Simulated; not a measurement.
**NiO2 monolayer (1T): phonon inputs changed**

Wanted: the effect of changed and faulty phonon settings on NiO2 monolayer (1T).

Main program and level: unnamed code; DFT PBEsol, scalar-relativistic, plane waves, PAW; PAW set soft_1.

## 1. Set-up

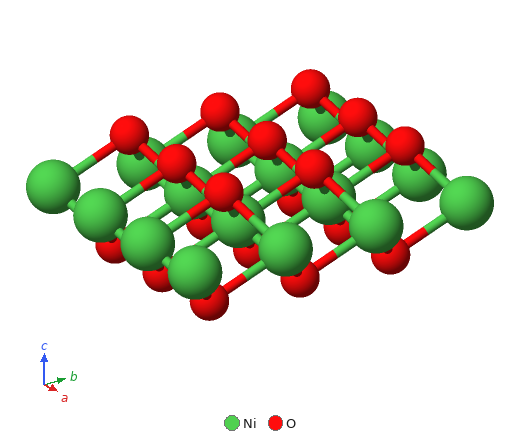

Start, viewed slightly off an axis; nickel green, oxygen red. 3×3×1 cells are drawn. Some periodic images of atoms are drawn too.

The cell holds 3 atoms: 1 Ni and 2 O. Cell: a = 2.784 Å, b = 2.784 Å, c = 28.308 Å, α = 90.0°, β = 90.0°, γ = 120.0°. It derives from NiO2. Vacuum lies along c.

## 2. Zone-centre response

The cell comes from relaxations at this level that are not shown. The zone centre comes first: it holds the modes that light can see, as far as symmetry allows. The response to a homogeneous field gives the Born charges and the dielectric tensor, and its change with displacement the Raman tensors.

Input file input.yaml:

```yaml
crystal:
  lattice:
    - [2.783506459, 0.0, 0.0]
    - [-1.3917532295, 2.4105873051, 0.0]
    - [0.0, 0.0, 28.308]
  atoms:
    - { symbol: Ni, position: [0.0, 0.0, 0.3532570298] }
    - { symbol: O, position: [0.3333333333, 0.6666666667, 0.3862285561] }
    - { symbol: O, position: [0.6666666667, 0.3333333333, 0.3202855036] }
  periodic: [true, true, false]
kpoints:
  mp_grid: { grid: [12, 12, 1] }
hamiltonian:
  xc: pbesol
  pseudopotentials: { kind: paw, paw: { folder: soft_1 }, xc_functional: pbe }
scf:
  occupations: { method: fixed }
output:
  eigenvalues: true
phonons:
  method: dfpt
  dielectric: true
  raman: true
```

Launch:

```
$ dft run input.yaml --threads 8 --pin off --max-ram 16384MiB --backend cpu --events-out ev --progress --plain --runs-dir out
```

Numbers of over 12 decimals in the logs are rounded to 6 here.

The program printed:

```text
Warning: phonons.dielectric: true without phonons.rigid_motions: the static dielectric tensor ε⁰ will be withheld (ε∞, Z* and the rows of modes are given); for a crystal or a slab, whose only rigid motions are the translations, set phonons.rigid_motions: translations
Warning: crystal.symmetry: narrowed to the stabiliser of the run's FFT grids — unitary ops 12 → 6. A phonons.method: dfpt run fills in the rows of the dynamical matrix that it does not solve by its symmetry operations, which is exact only for operations that map its FFT grids onto themselves: filled in by any other, the frequencies could depend on the order in which like atoms are typed, or, by more than the grids' own error, on where the crystal sits among the grids' points. Excluded: 6 operations. The run can therefore solve more perturbations, solve them on more k-points, or both, and cost more. [rest of the remark cut]
Engine: dft, aarch64-unknown-linux-gnu
Pseudopotentials: kind: paw
Pseudopotential: Ni, paw, valence charge 18, recommended cutoff 420 eV (normal), soft_1/Ni.paw
Pseudopotential: O, paw, valence charge 6, recommended cutoff 420 eV (normal), soft_1/O.paw
Functional definition: PBEsol
  exchange = pbesol_x
  correlation = pbesol_c
Crystal: 3 atoms, lattice volume = 189.943 Å³
Basis set: ecut = 420 eV, 3755 PW (Γ), exchange–correlation on 40×40×384 points (8 copies of the dense FFT grid, shifted against one another)
Bands: 19, of which v1, the nominal top of the filled ones, is band 15 counted from 1 (14 counted from 0)
Symmetry: 12 space group operations
k-points: 43 of 144 (irreducible under 2 space group operations, time reversal used)
Non-local potential: Ni, projectors of the file, l = 0: 3, l = 1: 2, l = 2: 3, l = 3: 1
Non-local potential: O, projectors of the file, l = 0: 2, l = 1: 2, l = 2: 1
PAW form: soft (Blöchl's): semilocal exchange-correlation on the pseudo side does not see the compensation charge
PAW frozen core: Ni, regenerated for the run's functional, and the local potential with it (the file was generated under x = pbe(κ = 0.804, μ = 0.219515), c = pbe(β = 0.066725))
PAW frozen core: O, regenerated for the run's functional, and the local potential with it (the file was generated under x = pbe(κ = 0.804, μ = 0.219515), c = pbe(β = 0.066725))
PAW one-centre angular grid: Ni, 590 points (default); XC on 64 Gauss nodes
PAW one-centre angular grid: O, 110 points (default); XC on 64 Gauss nodes
Initial density: superposition of atomic densities (neutral atoms: chi_scale 0, normalization atom)
Initial wavefunctions: pseudopotential atomic-orbital guess
Functional: x = pbesol(κ = 0.804, μ = 0.123457), c = pbesol(β = 0.046)
SCF iter   1: F=—  HF=-6925.277097 eV  |F-HF|=—  |Δ(HF+E_count)|=         —  Δρ=8.93e-2  dr2=1.06e1  ethr=3.10e-3  ⟨swp⟩=6.4  Hψ=4286  notcnv=0  defer=86
preconditioner: auto → Resta (q_TF=auto, 2.006 Å⁻¹)  ε∞=2.0  [insulator: Δε(μ)=1.416 eV  Ē_g=12.635 eV  n_scr=18 (ndim 8)  ℏωp=12.6 eV  f_vac=0.822  ε∞_Penn≈2.0  vacuum switching on, ρ_ref=1.2e-2 e/Å³]
SCF iter   2: F=—  HF=-6930.239531 eV  |F-HF|=—  |Δ(HF+E_count)|=    4.96e0  Δρ=1.89e-1  dr2=4.79e1  ethr=3.10e-3  ⟨swp⟩=5.3  Hψ=2888  notcnv=0  defer=86  recentre
SCF iter   3: F=—  HF=-6924.003266 eV  |F-HF|=—  |Δ(HF+E_count)|=    6.24e0  Δρ=3.13e-2  dr2=1.01e0  ethr=3.10e-3  ⟨swp⟩=4.9  Hψ=2612  notcnv=0  defer=86
SCF iter   4: F=—  HF=-6923.841424 eV  |F-HF|=—  |Δ(HF+E_count)|=   1.62e-1  Δρ=5.72e-3  dr2=2.46e-2  ethr=3.10e-3  ⟨swp⟩=2.5  Hψ=1396  notcnv=0  defer=86
SCF iter   5: F=—  HF=-6923.842126 eV  |F-HF|=—  |Δ(HF+E_count)|=   7.02e-4  Δρ=2.80e-3  dr2=9.86e-3  ethr=8.19e-5  ⟨swp⟩=3.1  Hψ=2033  notcnv=0  defer=86
SCF iter   6: F=—  HF=-6923.841602 eV  |F-HF|=—  |Δ(HF+E_count)|=   5.24e-4  Δρ=5.74e-4  dr2=4.52e-4  ethr=3.29e-5  ⟨swp⟩=3.1  Hψ=1446  notcnv=0  defer=86
SCF iter   7: F=—  HF=-6923.841694 eV  |F-HF|=—  |Δ(HF+E_count)|=   9.15e-5  Δρ=1.77e-4  dr2=3.17e-5  ethr=1.51e-6  ⟨swp⟩=3.3  Hψ=1779  notcnv=0  defer=86
SCF iter   8: F=—  HF=-6923.841721 eV  |F-HF|=—  |Δ(HF+E_count)|=   2.72e-5  Δρ=5.43e-5  dr2=4.06e-6  ethr=1.06e-7  ⟨swp⟩=3.1  Hψ=1643  notcnv=0  defer=86
SCF iter   9: F=—  HF=-6923.841724 eV  |F-HF|=—  |Δ(HF+E_count)|=   2.86e-6  Δρ=3.29e-5  dr2=1.48e-6  ethr=1.35e-8  ⟨swp⟩=2.0  Hψ=1254  notcnv=0  defer=86
SCF iter  10: F=—  HF=-6923.841797 eV  |F-HF|=—  |Δ(HF+E_count)|=   7.32e-5  Δρ=2.96e-6  dr2=9.35e-9  ethr=4.93e-9  ⟨swp⟩=2.3  Hψ=1319  notcnv=0  defer=86
[...]
SCF iter  12: F=—  HF=-6923.841797 eV  |F-HF|=—  |Δ(HF+E_count)|=  2.41e-10  Δρ=2.67e-7  dr2=1.05e-10  ethr=3.43e-12  ⟨swp⟩=2.8  Hψ=1506  notcnv=0  defer=86
SCF iter  13: F=-6923.841797 eV  HF=-6923.841797 eV  |F-HF|=4.64e-11  |Δ(HF+E_count)|=  4.91e-11  Δρ=7.91e-8  dr2=7.94e-12  ethr=1.00e-12  ⟨swp⟩=21.0  Hψ=7837  notcnv=0
SCF 1 converged in 13 iterations: F = -6923.841797 eV  dr2 = 7.94e-12
  greatest PAW one-centre occupation: 1.000 electrons in one spin orbital (limit 2), on the Ni atom at site 0 (counted from 0), in its partial waves of l = 0
DFPT response loops at Γ: preconditioner auto → none (the input reference at scf.mixing.eps_inf says where Resta's filter doesn't serve); β = 0.50; Broyden in place of MSR1
── the response to a field inside a basis, on 18×18×2 k-points: an SCF that follows is theirs, and a resumed run solves both again ──
Bands: 16, of which v1, the nominal top of the filled ones, is band 15 counted from 1 (14 counted from 0)
k-points: 171 of 648 (irreducible under 2 space group operations, time reversal used)
Initial density: handed on by an earlier stage of this run
Initial wavefunctions: pseudopotential atomic-orbital guess (no wavefunctions were taken with the density)
Eigensolver: Dense (171 Hₖ)
SCF iter   1: F=—  HF=-6923.834210 eV  |F-HF|=—  |Δ(HF+E_count)|=         —  Δρ=1.92e-4  dr2=1.77e-5  ethr=1.00e-1
preconditioner: auto → Resta (q_TF=auto, 2.006 Å⁻¹)  ε∞=4.0  [insulator: Δε(μ)=1.296 eV  Ē_g=7.320 eV  n_scr=18 (ndim 8)  ℏωp=12.6 eV  f_vac=0.832  ε∞_Penn≈4.0  vacuum switching on, ρ_ref=3.9e-3 e/Å³]
SCF iter   2: F=—  HF=-6923.834216 eV  |F-HF|=—  |Δ(HF+E_count)|=   6.19e-6  Δρ=2.30e-4  dr2=5.91e-5  ethr=5.91e-8
SCF iter   3: F=—  HF=-6923.834248 eV  |F-HF|=—  |Δ(HF+E_count)|=   3.21e-5  Δρ=4.74e-4  dr2=3.02e-4  ethr=5.91e-8  recentre
SCF iter   4: F=—  HF=-6923.834213 eV  |F-HF|=—  |Δ(HF+E_count)|=   3.51e-5  Δρ=1.07e-5  dr2=1.99e-7  ethr=5.91e-8
SCF iter   5: F=—  HF=-6923.834213 eV  |F-HF|=—  |Δ(HF+E_count)|=   5.12e-8  Δρ=8.77e-6  dr2=1.25e-7  ethr=6.65e-10
SCF iter   6: F=—  HF=-6923.834213 eV  |F-HF|=—  |Δ(HF+E_count)|=   2.85e-9  Δρ=1.70e-6  dr2=3.73e-9  ethr=4.18e-10
SCF iter   7: F=—  HF=-6923.834213 eV  |F-HF|=—  |Δ(HF+E_count)|=   5.08e-9  Δρ=2.60e-7  dr2=2.08e-10  ethr=1.24e-11
SCF iter   8: F=-6923.834213 eV  HF=-6923.834213 eV  |F-HF|=5.18e-11  |Δ(HF+E_count)|=   1.20e-9  Δρ=2.01e-7  dr2=6.23e-11  ethr=1.00e-12
SCF 1 converged in 8 iterations: F = -6923.834213 eV  dr2 = 6.23e-11
DFPT response loops at Γ: mixed as the last ones told, above
DFPT response loops at Γ: mixed as the last ones told, above
SCF converged after 13 iterations
Free energy (F): -6923.841797 eV
Harris-Foulkes:  -6923.841797 eV  (|F-HF|=4.64e-11)
Internal energy: -6923.841797 eV  (E = F + TS)
E sigma→0 (E₀):  -6923.841797 eV
Fermi energy:    -8.053326 eV
--- Per-component energies (eV) ---
  E_band       = -960.227518
  E_kinetic    = 668.380149
  E_local      = -79666.090907  (includes V_loc(G=0)·N_el)
  E_nonlocal   = -14.199734
  E_hartree    = 39519.090676
  E_xc         = -252.409617
  E_vxc        = -325.219562  (∫ρ·V_xc dr)
  E_paw        = -1923.521477  (= ΣΔE_a)
  E_vpaw       = -661.280637  (= ΣTr[D̂ρ^β])
  E_aug_tail   = 0.002203  (compensation charges beyond the density's cutoff)
  E_ewald      = 34744.639044
  E_core_change = 0.267865  (= ΣΔE_core)
  E_smearing   = -0.000000  (= −TS)
  E_closure    = -0.000000  (closes the sum)
  Σ components = -6923.841797   (vs F -6923.841797, Δ=0.00e0)
--- Band table (eV; the first three rows and the last of 43) ---
  k-point 0: bands = [... 11 lower, -9.3853, -9.0460, -9.0460, -8.1248, -5.5946, -5.5946, -0.6929, -0.2641]
  k-point 1: bands = [... 11 lower, -9.2445, -9.1409, -8.8936, -8.0646, -5.8370, -5.6515, -0.4655, -0.0923]
  k-point 2: bands = [... 11 lower, -9.3367, -8.8412, -8.7102, -8.0736, -6.3868, -5.7686, 0.1526, 0.4146]
  k-point 42: bands = [... 11 lower, -10.1451, -9.4873, -9.0527, -8.3576, -6.3991, -6.3248, 4.0787, 4.1435]
--- Phonons (Γ-DFPT): 6 representative perturbations + reference, on 43 of 144 k-points (Σ response iterations 32) ---
  ASR residual: 1.496e-4 → 0.000e0 eV/Å²; symmetrization residual: 3.635e-6 eV/Å²
  The last average, over the group as it would stand without the narrowing to the FFT grids, took up to 9.902e-7 eV/Å² of the zone centre's force constants
  ASR residual per site (eV/Å²): 1.50e-4 8.30e-6 4.72e-6
  Γ frequencies (cm⁻¹): 0.00 0.00 0.00 496.66 496.66 571.47 578.94 578.94 659.35
  ε∞ (high-frequency dielectric tensor):
        3.187464    -0.000000     0.000000
       -0.000000     3.187464     0.000000
        0.000000     0.000000     1.107265
  α∞ (the layer's polarisability for a field applied outside it; Å, Gaussian; ε∞ is over the cell's 28.308 Å):
        4.927654    -0.000000     0.000000
       -0.000000     4.927654     0.000000
        0.000000     0.000000     0.241634
  ε⁰ (static dielectric tensor): not given — the deck does not say what the cell's rigid motions are, and on a molecule in a box or a wire the rigid rotations would enter the sum over the modes at Γ. For a crystal or a slab, whose only rigid motions are the translations, set phonons.rigid_motions: translations.
  Born effective charges Z* (e; rows j = field, columns β = displacement):
    site 0:
         3.68580    0.00000    0.00000
         0.00000    3.68580    0.00000
         0.00000    0.00000    0.19038
    site 1:
        -1.84290   -0.00000    0.00000
        -0.00000   -1.84290   -0.00000
        -0.00000   -0.00000   -0.09519
    site 2:
        -1.84290   -0.00000   -0.00000
        -0.00000   -1.84290   -0.00000
        -0.00000   -0.00000   -0.09519
  Z* charge neutrality: 9.392e-4 e pre-enforcement
  solved inside a basis spanned on kpoints, on 18×18×2 k-points: ε∞ is read to err by 9.2e-3, Z* by 2.2e-2 e (field_mesh: kpoints solves on kpoints); Z* is corrected for what the basis lacks
  Raman tensors (in the event stream and the table raman_tensors.tsv): an entry may err by 1.1e-1 Å², one of the second-order susceptibility by 1.8e-19 pm/V (basis, points and sum rule); their sum over the sites missed zero by 8.882e-16 Å² ahead of its enforcement
  optical modes at Γ without the LO–TO term, one row a degenerate level:
      ω (cm⁻¹)  modes    IR ((D/Å)²/amu)  static Raman (Å⁴/amu)  depolarisation
        496.66      2             0.0000               330.3784           0.750
        571.47      1             0.0000               103.0898           0.099
        578.94      2            30.2698                 0.0000               —
        659.35      1             0.0404                 0.0000               —
```

It took 3 min on 8 threads of Arm Neoverse V2, shared host; peak memory 2.9 GiB; 23 min of CPU time.

This run has no spin polarisation, although Ni can carry a moment.

Numbers from this step:

| Quantity | Value |
| --- | --- |
| gap on the k-mesh | 1.303 eV |
| sum-rule residual before enforcement | 1.50e-4 eV/Å² |
| miss of the charge sum rule | 9.39e-4 e |
| estimated error of the dielectric tensor | 0.009178 |
| estimated error of the Born charges | 0.02188 e |
| point group | -3m |
| area per atom | 2.237 Å² |
| highest optical mode at the zone centre (no LO-TO term) | 659.4 cm⁻¹ |
| lowest optical zone-centre mode | 496.7 cm⁻¹ |
| largest Born charge (third of the trace) | 2.521 e |

Without the LO-TO term. Patterns of degenerate modes are one choice out of their space. The modes at Γ (shares of kinetic energy by element, %):

```csv
mode,frequency (cm⁻¹),symmetry,Ni %,O %
1,0.0,acoustic,65,35
2,0.0,acoustic,65,35
3,0.0,acoustic,65,35
4,496.7,Eg,0,100
5,496.7,Eg,0,100
6,571.5,A1g,0,100
7,578.9,Eu,35,65
8,578.9,Eu,35,65
9,659.4,A2u,35,65
```

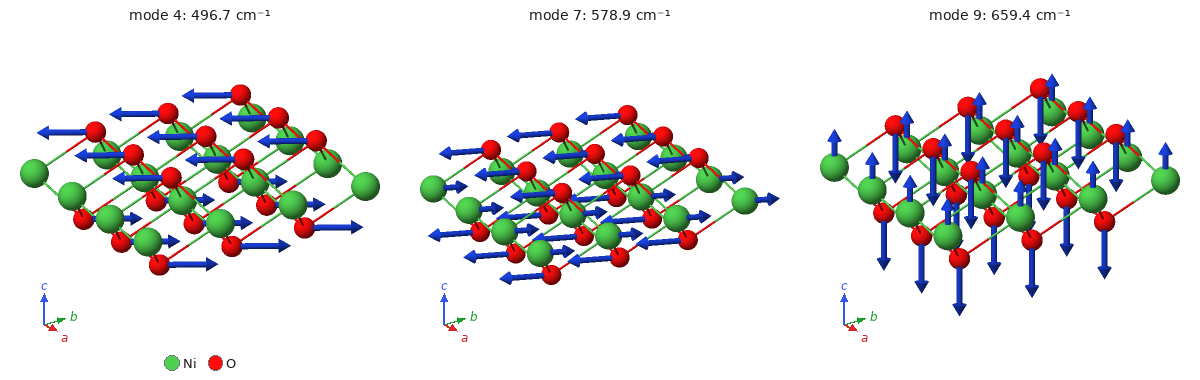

Displacement patterns of modes 4, 7 and 9 at Γ; arrows are exaggerated. 3×3×1 cells are drawn. Some periodic images of atoms are drawn too.

Before it was imposed, the acoustic sum rule was missed by 1.5e-4 eV/Å² and the charge sum rule by 9.4e-4 e. Small misses are needed for a sound result but don't prove that mesh and cutoff are converged. The lowest optical mode is real, 497 cm⁻¹.

## 3. Response at finite wavevector

Stability and thermal properties need the whole zone. Linear response on a 6×6×1 q mesh gives force constants as far as a supercell of that size would, and the tensors from the zone-centre run are typed in so that the long-range dipole term is interpolated apart.

input.yaml, the sections that differ from step 2:

```yaml
phonons:
  method: dfpt
  qmesh: [6, 6, 1]
  temperatures: { t_max: 1000, t_step: 50 }
  qpath:
    path:
      - [0.0, 0.0, 0.0]
      - [0.5, 0.0, 0.0]
      - [0.33333333, 0.33333333, 0.0]
      - [0.0, 0.0, 0.0]
    npoints: 10
  isolated: true
  non_analytic_term:
    high_frequency_dielectric_tensor: [[3.1875, 0.0, 0.0], [0.0, 3.1875, 0.0], [0.0, 0.0, 1.1073]]
    born_effective_charges:
      - { species: Ni, tensor: [[3.6858, 0.0, 0.0], [0.0, 3.6858, 0.0], [0.0, 0.0, 0.1904]] }
      - { species: O, tensor: [[-1.8429, 0.0, 0.0], [0.0, -1.8429, 0.0], [0.0, 0.0, -0.0952]] }
      - { species: O, tensor: [[-1.8429, 0.0, 0.0], [0.0, -1.8429, 0.0], [0.0, 0.0, -0.0952]] }
    source: "zone-centre run at this cell"
# crystal, kpoints, hamiltonian, scf, output: as in step 2
```

The program printed:

```text
Warning: phonons: the dynamical matrix that this run interpolates holds no multipole term above the dipole-dipole one, and a site of this crystal is no centre of inversion, so its interpolated transverse optical and acoustic branches and sound speeds can stay off near Gamma, and the density of states and the thermodynamics with them. What a run solves at a wave vector of phonons.qpoints, Gamma apart, where the deck admits one, is free of this, and under fd what a larger phonons.supercell samples
[...]
Crystal: 3 atoms, lattice volume = 189.943 Å³
Basis set: ecut = 420 eV, 3755 PW (Γ), exchange–correlation on 40×40×384 points (8 copies of the dense FFT grid, shifted against one another)
Bands: 19, of which v1, the nominal top of the filled ones, is band 15 counted from 1 (14 counted from 0)
Symmetry: 12 space group operations
k-points: 19 of 144 (irreducible under 6 space group operations, time reversal used)
[...]
SCF iter   1: F=—  HF=-6925.276600 eV  |F-HF|=—  |Δ(HF+E_count)|=         —  Δρ=8.93e-2  dr2=1.06e1  ethr=3.10e-3  ⟨swp⟩=6.4  Hψ=1885  notcnv=0  defer=38
[...]
SCF iter  13: F=-6923.841797 eV  HF=-6923.841797 eV  |F-HF|=5.73e-11  |Δ(HF+E_count)|=  2.64e-11  Δρ=7.63e-8  dr2=8.63e-12  ethr=1.00e-12  ⟨swp⟩=20.4  Hψ=3301  notcnv=0
SCF 1 converged in 13 iterations: F = -6923.841797 eV  dr2 = 8.63e-12
[...]
NSCF: frozen V_eff on 19 k-points
[...]
DFPT response loops at q = (0, 0, 0) (fractional): preconditioner auto → none (the input reference at scf.mixing.eps_inf says where Resta's filter doesn't serve); β = 0.50; Broyden in place of MSR1
[...]
SCF converged after 13 iterations
Free energy (F): -6923.841797 eV
[...]
Internal energy: -6923.841797 eV  (E = F + TS)
E sigma→0 (E₀):  -6923.841797 eV
Fermi energy:    -8.053326 eV
[...]
--- Band table (eV; the first three rows and the last of 19) ---
  k-point 0: bands = [... 11 lower, -9.3853, -9.0460, -9.0460, -8.1248, -5.5946, -5.5946, -0.6929, -0.2641]
  k-point 1: bands = [... 11 lower, -9.2445, -9.1409, -8.8936, -8.0646, -5.8370, -5.6515, -0.4655, -0.0923]
  k-point 2: bands = [... 11 lower, -9.3367, -8.8412, -8.7102, -8.0736, -6.3868, -5.7686, 0.1526, 0.4146]
  k-point 18: bands = [... 11 lower, -10.8443, -9.7453, -8.6794, -8.6794, -6.3877, -6.3877, 6.5023, 6.6225]
--- Phonons (Γ-DFPT): 6 representative perturbations + reference (Σ response iterations 34) ---
  ASR residual: 1.376e-4 → 0.000e0 eV/Å²; symmetrization residual: 4.358e-6 eV/Å²
[...]
ASR residual per site (eV/Å²): 1.38e-4 5.17e-5 5.06e-5
  Γ frequencies (cm⁻¹): 0.00 0.00 0.00 496.66 496.66 571.47 578.94 578.94 659.35
--- Phonons (arbitrary-q DFPT): 7 irreducible q on the 6×6×1 mesh ---
  q = [0.0000, 0.0000, 0.0000] (star 1, of the zone-centre solve; hermiticity 2.63e-7, symmetrization 7.94e-13, taken by the last average 3.41e-8): -0.00 -0.00 0.00 496.66 496.66 571.47 578.94 578.94 659.35
  q = [0.0000, 0.1667, 0.0000] (star 6, 9 solved perturbations on 78 of 144 k-point pairs; hermiticity 4.06e-7, symmetrization 2.04e-11, taken by the last average 3.73e-8): 51.63 118.30 186.53 508.82 522.39 569.82 578.11 615.95 642.33
[...]
q = [0.1667, 0.1667, 0.0000] (star 6, 6 solved perturbations in 666 linear systems a pass and spin channel, the states on 144 of 144 k-point pairs; hermiticity 7.54e-8, symmetrization 5.26e-11, taken by the last average 6.42e-8): 125.11 216.90 303.41 531.43 531.66 553.23 587.24 594.06 622.80
[...]
sum rule: each row above includes the acoustic sum rule's correction from the zone centre's row sums; it moved no ω² by more than (0.94 cm⁻¹)²
  mesh force constants: q→R imaginary residual 1.28e-18; ASR residual 1.376e-4 → 0.000e0 eV/Å²; symmetrization residual 2.842e-14 eV/Å²
  interpolated dispersion: 31 rows × 9 modes
  density of states and harmonic sums: on the 30×30×1 q-mesh, interpolated from the force constants of a 6×6×1 supercell (with the dipole–dipole term of supplied tensors)
  largest difference from the sums on the solved wave vectors: F 2.53e-2 eV, S 3.22e-5 and C_V 6.87e-6 eV/K
  zero-point energy: 0.255699 eV/cell   skipped modes (ω ≤ 0): 3   left out of the sums: 3.70e-4 of the cell's modes: C_V's classical limit lies that fraction below 3 k_B per atom; for a crystal, a wire or a layer, F and S can be off by more, and a phonons.interpolated_qmesh denser along its periods is the remedy for the sampling
```

Elapsed: 3.1 min, on 8 threads; peak memory 1.6 GiB; 24 min of CPU time.

Numbers from this step:

* sum-rule residual before enforcement: 1.38e-4 eV/Å²
* lowest frequency on the path: 0 cm⁻¹
* highest frequency on the path or at a solved wavevector: 659.4 cm⁻¹
* mean frequency: 458.4 cm⁻¹
* lowest mode on the q mesh (acoustic modes at Γ apart): 51.63 cm⁻¹
* zero-point energy per atom: 85.23 meV
* heat capacity at 300 K: 16.64 J/(mol atoms K)
* vibrational entropy at 300 K: 13.13 J/(mol atoms K)

Frequencies (cm⁻¹) solved at each irreducible wavevector; negative means imaginary. Frequencies by wavevector, by row:

```csv
q in reciprocal lattice units,star,mode 1,mode 2,mode 3,mode 4,mode 5,mode 6,mode 7,mode 8,mode 9
0 0 0,1,0,0,0,496.7,496.7,571.5,578.9,578.9,659.4
0 0.1667 0,6,51.6,118.3,186.5,508.8,522.4,569.8,578.1,616,642.3
0 0.3333 0,6,163.8,234,348.7,505,523.3,562.2,565.2,595.8,635.3
0 -0.5 0,3,238.9,301.5,443.9,455.6,468.8,570.8,579.2,585.8,630.1
0.1667 0.1667 0,6,125.1,216.9,303.4,531.4,531.7,553.2,587.2,594.1,622.8
0.1667 0.3333 0,12,216,320.2,412,484.3,504.8,564.6,584.2,595.6,608.2
0.3333 0.3333 0,2,239.3,403.1,403.1,498.7,498.7,537.2,594.9,594.9,597.3
```

Symmetry leaves 7 wavevectors to solve. The lowest mode among them, the acoustic zeros apart, lies at q = (0, 0.167, 0) and is real, 51.6 cm⁻¹.

[end of part 1 of 2]

[Logs are printed without paths, hosts, clocks, repeated set-up lines and the standing remarks that a program may print on its own settings, such as how far it seeks lower states.]

[Hosts, paths, dates, database ids (printed as entryN), source tags and the programs' standing remarks are cut or masked in the printed files.]
